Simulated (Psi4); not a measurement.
# doublet C4H10S+: levels of theory compared

We compute a comparison of 4 runs (UB3LYP/6-31G*, UBHLYP/6-31G*, UCAM-B3LYP/6-31G*, UPBE0/6-31G*) of doublet C4H10S+. 

Program for the calculation: Psi4 1.11.

## (1) Starting point

C4H10S+ has 15 atoms, charge +1, and is taken as a doublet. SMILES of the parent species: `CC(C)CS`. The coordinates come from a PBE0-D4/def2-TZVP relaxation. That shape belongs to the parent species and isn't relaxed for this state.

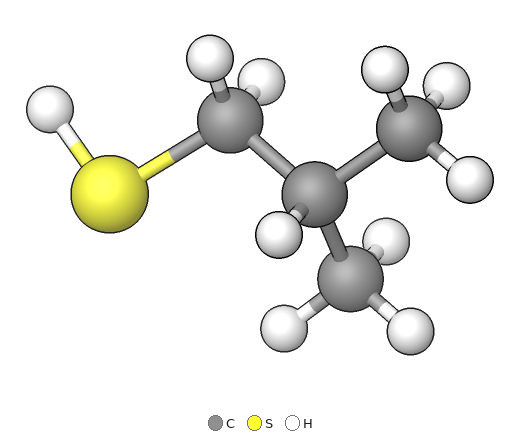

Viewed from a chosen angle; carbon grey, sulfur yellow, hydrogen white.

## (2) A single-point energy at UB3LYP/6-31G(d) (spherical functions) (run 1)

Input file c4h10s.dat:

```
memory 1.6 GB

molecule {
  1 2
  C     -1.056000    -0.674500     0.878000
  C      0.232300    -0.022700     0.397700
  C      1.263900    -1.075300     0.015900
  C     -0.002200     0.908500    -0.785200
  S     -1.078400     2.294700    -0.308900
  H     -1.799000     0.064600     1.183900
  H     -1.499300    -1.281100     0.081800
  H     -0.862800    -1.330600     1.729900
  H      0.643000     0.580300     1.217100
  H      2.207500    -0.619700    -0.294600
  H      0.900500    -1.693400    -0.811100
  H      1.472000    -1.739200     0.858200
  H      0.951100     1.311200    -1.132100
  H     -0.465300     0.354500    -1.606500
  H     -0.981000     2.972600    -1.462400
  units angstrom
  symmetry c1
}

set basis 6-31G*
set reference uks
set puream true
set e_convergence 1e-09
set d_convergence 1e-08
set scf_type pk
set dft_radial_points 99
set dft_spherical_points 590
set maxiter 200

E, wfn = energy("b3lyp", return_wfn=True)
print_variables()
```

On the command line:

```
$ psi4 -i c4h10s.dat -o c4h10s.out -n 1
```

c4h10s.out:

```text
Psi4 1.11 release

   => Loading Basis Set <=

    Name: 6-31G*
    Role: ORBITAL
    Keyword: BASIS

         ---------------------------------------------------------
                                   SCF
                              UKS Reference
                        1 Threads,   1525 MiB Core
         ---------------------------------------------------------

  ==> Geometry <==

    Molecular point group: c1
    Full point group: C1

    Geometry (in Angstrom), charge = 1, multiplicity = 2:

[... 142 lines left out ...]
   @UKS iter   1:  -555.92514300302344    1.23142e-01   8.81490e-03 DIIS/ADIIS
[... 5 lines left out ...]
   @UKS iter   7:  -556.30307964941585   -2.05064e-05   2.20613e-05 DIIS
[... 5 lines left out ...]
   @UKS iter  13:  -556.30308391954009   -4.00519e-10   7.80302e-08 DIIS
[... 13 lines left out ...]
   @S^2 Expected:                7.500000000E-01
[... 52 lines left out ...]
    Nuclear Repulsion Energy =            235.6295460443641048
[... 5 lines left out ...]
    Total Energy =                       -556.3030839196278521
[... 50 lines left out ...]
  "SCF TOTAL ENERGY"            =>    -556.303083919628
[... 5 lines left out ...]
  Array Variable Map:
  ----------------------------------------------------------------------------
  "CURRENT DIPOLE"              =>      -0.264932074640 ... -0.953378994324 1 by 3
  "SCF DIPOLE"                  =>      -0.264932074640 ... -0.953378994324 1 by 3
  "SCF TOTAL ENERGIES"          =>    -556.048284637232 ... -556.303083919628 1 by 17

    Psi4 run time: 0:00:45.63
```

Run time: 47 s. Hardware: 1 thread of Intel Xeon 6975P-C (Granite Rapids), shared host; peak memory 0.88 GiB.

## (3) The energy at UBHLYP/6-31G(d) (spherical functions) (run 2)

Input file input.json:

```json
{
 "schema_name": "qcschema_input",
 "schema_version": 1,
 "molecule": {
  "schema_name": "qcschema_molecule",
  "schema_version": 2,
  "symbols": ["C", "C", "C", "C", "S", "H", "H", "H", "H", "H", "H", "H", "H", "H", "H"],
  "geometry": [-1.99555079, -1.27462027, 1.65917954, 0.43898338, -0.04289678, 0.75154408, 2.38842485, -2.0320225, 0.03004665, -0.0041574, 1.71681618, -1.48381295, -2.03788065, 4.33635454, -0.5837364, -3.3996173, 0.12207631, 2.23724676, -2.83326638, -2.42092814, 0.1545796, -1.6304557, -2.51446958, 3.26903722, 1.2150939, 1.09660807, 2.29998567, 4.17157042, -1.17106328, -0.55671332, 1.70169838, -3.20006222, -1.53275686, 2.78167686, -3.28661168, 1.62176296, 1.79731852, 2.47780889, -2.13935895, -0.87928957, 0.66990791, -3.03584502, -1.85382133, 5.61739988, -2.76353548],
  "molecular_charge": 1,
  "molecular_multiplicity": 2,
  "fix_symmetry": "c1"
 },
 "driver": "energy",
 "model": {
  "method": "bhhlyp",
  "basis": "6-31G*"
 },
 "keywords": {
  "reference": "uks",
  "puream": true,
  "e_convergence": 1e-09,
  "d_convergence": 1e-08,
  "scf_type": "pk",
  "dft_radial_points": 99,
  "dft_spherical_points": 590,
  "maxiter": 200
 }
}
```

On the command line:

```
$ psi4 --qcschema input.json -n 1 --memory 1600MB
```

stdout:

```text
Psi4 1.11 release

   => Loading Basis Set <=

    Name: 6-31G*
    Role: ORBITAL
    Keyword: BASIS

         ---------------------------------------------------------
                                   SCF
                              UKS Reference
                        1 Threads,   1525 MiB Core
         ---------------------------------------------------------

  ==> Geometry <==

    Molecular point group: c1
    Full point group: C1

    Geometry (in Bohr), charge = 1, multiplicity = 2:

[... 142 lines left out ...]
   @UKS iter   1:  -555.96292961830363   -7.94542e-02   6.50915e-03 DIIS/ADIIS
[... 4 lines left out ...]
   @UKS iter   6:  -556.17724498273833   -3.86862e-04   6.15140e-05 DIIS
[... 4 lines left out ...]
   @UKS iter  11:  -556.17733563993545   -1.66341e-07   9.79938e-07 DIIS
[... 4 lines left out ...]
   @UKS iter  16:  -556.17733569211850   -1.77351e-11   6.27548e-09 DIIS
[... 12 lines left out ...]
   @S   Expected:                5.000000000E-01
[... 51 lines left out ...]
    One-Electron Energy =               -1218.0228810953490211
[... 4 lines left out ...]
    Total Energy =                       -556.1773356921185041
[... 10 lines left out ...]
Computation Completed

Properties will be evaluated at   0.000000,   0.000000,   0.000000 [a0]

Properties computed using the SCF density matrix

 Multipole Moments:

 ------------------------------------------------------------------------------------
     Multipole            Electronic (a.u.)      Nuclear  (a.u.)        Total (a.u.)
 ------------------------------------------------------------------------------------

 L = 1.  Multiply by 2.5417464519 to convert [e a0] to [Debye]
 Dipole X            :         -3.8235192            3.4939736           -0.3295456
 Dipole Y            :          9.1967262           -7.6655272            1.5311990
 Dipole Z            :         -1.1890761            0.1922502           -0.9968259
 Magnitude           :                                                    1.8565647

 ------------------------------------------------------------------------------------

	total time  =         42 seconds =       0.70 minutes

    Psi4 run time: 0:00:42.34
```

The result, in JSON:

```text
{
 "driver": "energy",
 "model": {
  "method": "bhhlyp",
  "basis": "6-31G*"
 },
 "success": true,
 "return_result": -556.1773356921185,
 "properties": {
  "calcinfo_nbasis": 94,
  "calcinfo_nmo": 94,
  "calcinfo_nalpha": 25,
  "calcinfo_nbeta": 24,
  "calcinfo_natom": 15,
  "nuclear_repulsion_energy": 235.62954613005311,
  "return_energy": -556.1773356921185,
  "scf_one_electron_energy": -1218.022881095349,
  "scf_two_electron_energy": 452.4592476642862,
  "scf_xc_energy": -26.243248391108736,
  "scf_dipole_moment": [-0.3295456284446936, 1.5311989952619598, -0.9968259002586657],
  "scf_total_energy": -556.1773356921185,
  "scf_iterations": 16
 }
}
```

It took 43 s on 1 thread of Intel Xeon 6975P-C (Granite Rapids), shared host; peak memory 0.89 GiB.

## (4) The energy at UCAM-B3LYP/6-31G(d) (spherical functions) (run 3)

Input file input.in:

```
memory 1600 mb

molecule {
  1 2
  C     -1.056000    -0.674500     0.878000
  C      0.232300    -0.022700     0.397700
  C      1.263900    -1.075300     0.015900
  C     -0.002200     0.908500    -0.785200
  S     -1.078400     2.294700    -0.308900
  H     -1.799000     0.064600     1.183900
  H     -1.499300    -1.281100     0.081800
  H     -0.862800    -1.330600     1.729900
  H      0.643000     0.580300     1.217100
  H      2.207500    -0.619700    -0.294600
  H      0.900500    -1.693400    -0.811100
  H      1.472000    -1.739200     0.858200
  H      0.951100     1.311200    -1.132100
  H     -0.465300     0.354500    -1.606500
  H     -0.981000     2.972600    -1.462400
  units angstrom
  symmetry c1
}

set basis 6-31G*
set reference uks
set puream true
set e_convergence 1e-09
set d_convergence 1e-08
set scf_type pk
set dft_radial_points 99
set dft_spherical_points 590
set maxiter 200

e, wfn = energy("cam-b3lyp", return_wfn=True)
oeprop(wfn, "QUADRUPOLE", "LOWDIN_CHARGES", "MAYER_INDICES", title="CAM-B3LYP")
```

On the command line:

```
$ psi4 -i input.in -o input.out -n 1
```

input.out:

```text
Psi4 1.11 release

   => Loading Basis Set <=

    Name: 6-31G*
    Role: ORBITAL
    Keyword: BASIS

         ---------------------------------------------------------
                                   SCF
                              UKS Reference
                        1 Threads,   1525 MiB Core
         ---------------------------------------------------------

  ==> Geometry <==

    Molecular point group: c1
    Full point group: C1

    Geometry (in Angstrom), charge = 1, multiplicity = 2:

[... 150 lines left out ...]
   @UKS iter   3:  -556.16688450212814   -4.91762e-01   1.89729e-03 DIIS/ADIIS
[... 6 lines left out ...]
   @UKS iter  10:  -556.18752477211137   -9.72243e-07   3.17450e-06 DIIS
[... 6 lines left out ...]
   @UKS iter  17:  -556.18752520597729   -6.59384e-12   4.74557e-09 DIIS
[... 52 lines left out ...]
    Final Occupation by Irrep:
[... 15 lines left out ...]
    VV10 Nonlocal Energy =                  0.0000000000000000
[... 46 lines left out ...]
 Dipole Z            :         -1.1913614            0.1922502           -0.9991112
[... 95 lines left out ...]
                11                  12                  13                  14                  15

    1    -0.00009330819723     0.00018898354712     0.00284371760839     0.00082326837085     0.00120361405629
    2    -0.00229464183463    -0.00148062146347    -0.00577130638795    -0.00429984848366     0.00319730796892
    3     0.47058076068167     0.46874862693410     0.00118739119044     0.00118270039063     0.00109463779531
[... 11 lines of this table left out ...]
   15     0.00001534098826     0.00016794103503     0.00003937584750    -0.00000825256231     0.00000000000000

  Atomic Valences:

 #  #
 Irrep: 1
      1:    3.811958827272853
      2:    3.859028600931782
      3:    3.821811531639469
      4:    3.681037587783116
      5:    2.024686295723159
      6:    0.932437509478806
      7:    0.931062996548381
      8:    0.927245377110947
      9:    0.916763128717180
     10:    0.930774062361195
     11:    0.931330954812493
     12:    0.927517624713474
     13:    0.888041490679910
     14:    0.889994559745628
     15:    0.923826935832965

    Psi4 run time: 0:00:55.86
```

Run time: 57 s. Hardware: 1 thread of Intel Xeon 6975P-C (Granite Rapids), shared host; peak memory 0.97 GiB.

## (5) A single-point energy at UPBE0/6-31G(d) (spherical functions) (run 4)

Input file job.inp:

```
memory 1.6 GB

molecule {
  1 2
  C
  C 1 1.521594
  C 2 1.522477 1 110.89703
  C 2 1.523606 1 112.12113 3 122.61412
  S 4 1.818411 2 110.7103 1 63.22245
  H 1 1.091738 2 112.00355 3 178.36156
  H 1 1.09472 6 107.65769 2 -121.70345
  H 1 1.092487 6 107.96502 7 -116.1536
  H 2 1.097133 1 108.45936 6 59.58608
  H 3 1.092869 2 111.59598 9 -58.93486
  H 3 1.094548 10 107.90341 2 121.94072
  H 3 1.092492 10 107.93406 11 116.02732
  H 4 1.091461 2 109.74459 9 63.94022
  H 4 1.093577 13 108.54688 2 -119.99476
  H 5 1.341491 4 96.7205 13 53.45594
  symmetry c1
}

set reference uks
set puream true
set e_convergence 1e-09
set d_convergence 1e-08
set scf_type pk
set dft_radial_points 99
set dft_spherical_points 590
set maxiter 200

E = energy("pbe0/6-31G*")
```

On the command line:

```
$ psi4 job.inp job.out -n 1
```

job.out:

```text
Psi4 1.11 release

   => Loading Basis Set <=

    Name: 6-31G*
    Role: ORBITAL
    Keyword: BASIS

         ---------------------------------------------------------
                                   SCF
                              UKS Reference
                        1 Threads,   1525 MiB Core
         ---------------------------------------------------------

  ==> Geometry <==

    Molecular point group: c1
    Full point group: C1

    Geometry (in Angstrom), charge = 1, multiplicity = 2:

[... 139 lines left out ...]
   @UKS iter SAD:  -555.73343289832292   -5.55733e+02   0.00000e+00
[... 4 lines left out ...]
   @UKS iter   5:  -555.94735399286287   -2.53275e-03   2.39996e-04 ADIIS/DIIS
[... 4 lines left out ...]
   @UKS iter  10:  -555.94762605902065   -1.34644e-07   1.19981e-06 DIIS
[... 4 lines left out ...]
   @UKS iter  15:  -555.94762609728730   -1.55751e-11   8.09730e-09 DIIS
[... 12 lines left out ...]
   @S   Expected:                5.000000000E-01
[... 51 lines left out ...]
    One-Electron Energy =               -1218.1695041859970843
[... 4 lines left out ...]
    Total Energy =                       -555.9476260972872979
[... 10 lines left out ...]
Computation Completed

Properties will be evaluated at   0.000000,   0.000000,   0.000000 [a0]

Properties computed using the SCF density matrix

 Multipole Moments:

 ------------------------------------------------------------------------------------
     Multipole            Electronic (a.u.)      Nuclear  (a.u.)        Total (a.u.)
 ------------------------------------------------------------------------------------

 L = 1.  Multiply by 2.5417464519 to convert [e a0] to [Debye]
 Dipole X            :          2.3974902           -1.3853852            1.0121050
 Dipole Y            :          9.5374197           -8.3028168            1.2346029
 Dipole Z            :          1.0629232           -0.3860696            0.6768535
 Magnitude           :                                                    1.7339930

 ------------------------------------------------------------------------------------

	total time  =         44 seconds =       0.73 minutes

    Psi4 run time: 0:00:43.79
```

It took 45 s on 1 thread of Intel Xeon 6975P-C (Granite Rapids), shared host; peak memory 0.89 GiB.

## (6) Overview of the runs

```csv
run,level,energy (Eh),HOMO energy (eV),LUMO energy (eV),⟨S²⟩,wall time
1,UB3LYP/6-31G* (spherical functions),-556.303084,-13.58,-11.60,0.753,47 s
2,UBHLYP/6-31G* (spherical functions),-556.177336,-15.11,-10.18,0.755,43 s
3,UCAM-B3LYP/6-31G* (spherical functions),-556.187525,-15.16,-10.18,0.754,57 s
4,UPBE0/6-31G* (spherical functions),-555.947626,-13.77,-11.27,0.754,45 s
```

## (7) Summary of results

| quantity | value |
| --- | --- |
| run 4: total energy | -555.94763 Eh |
| run 4: HOMO energy (highest over α and β) | -13.77 eV |
| run 4: LUMO energy (lowest over α and β) | -11.27 eV |
| run 4: ⟨S²⟩ | 0.754 |

In words: Totals of different functionals can't be ranked against each other. All runs together took 3.2 min, the longest 57 s.
